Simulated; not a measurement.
System: YbGe$_{2}$H$_{6}$, space group Fm-3m (No. 225), 9 atoms in the cell.

```yaml
crystal:
  lattice:
    - [0.00000, 3.59104, 3.59104]
    - [3.59104, 0.00000, 3.59104]
    - [3.59104, 3.59104, 0.00000]
  atoms:
    - { symbol: Yb, position: [0.00000, 0.00000, 0.00000] }
    - { symbol: Ge, position: [0.25000, 0.25000, 0.25000] }
    - { symbol: Ge, position: [0.75000, 0.75000, 0.75000] }
    - { symbol: H, position: [0.71972, 0.28028, 0.28028] }
    - { symbol: H, position: [0.28028, 0.71972, 0.28028] }
    - { symbol: H, position: [0.28028, 0.71972, 0.71972] }
    - { symbol: H, position: [0.71972, 0.28028, 0.71972] }
    - { symbol: H, position: [0.28028, 0.28028, 0.71972] }
    - { symbol: H, position: [0.71972, 0.71972, 0.28028] }
```

DFT PBE, scalar-relativistic, plane waves, PAW, no spin polarisation, 10×10×10 k mesh, 420 eV cutoff.

What will the band structure look like? The path is Γ–X–U|K–Γ–L–W–X.

A metal: 4 bands cross the Fermi level along this path. At X the nearest levels lie 0.37 eV below and 1.06 eV above the Fermi level. 3 bands within 1.5 eV of the Fermi level are narrower than 0.3 eV along the path; they lie between −0.4 and −0.3 eV and signal localised states.

The structure is an invented one, so it need not be a known or stable phase. Spin-orbit coupling is left out, which matters for Yb.

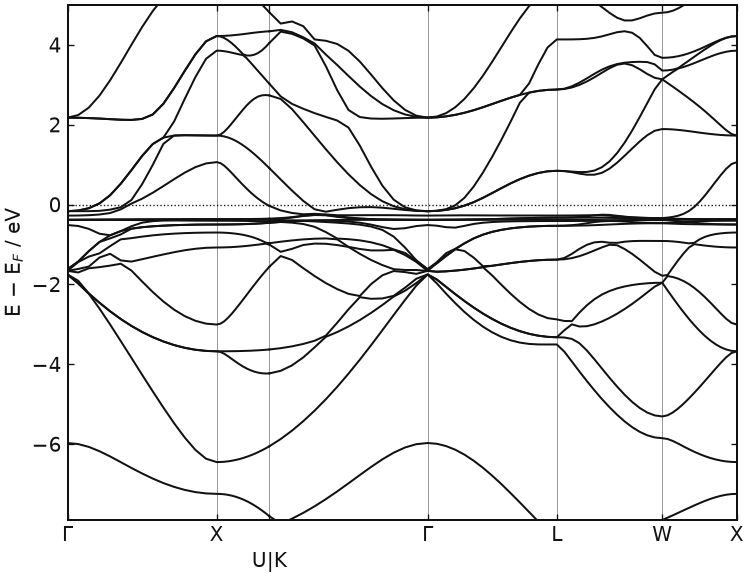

Band structure. Energies are counted from the Fermi level.

Run time: the PBE single point behind this (9 atoms in its input) took 91 s of wall time on one thread of Arm Neoverse V1, with a peak memory of 0.53 GiB. The command was `dft run input.yaml --threads 1 --pin off --max-ram 2048MiB --backend cpu --events-out ev --progress --plain --runs-dir out`. The host was shared, so the time is rough. The program was a development build.
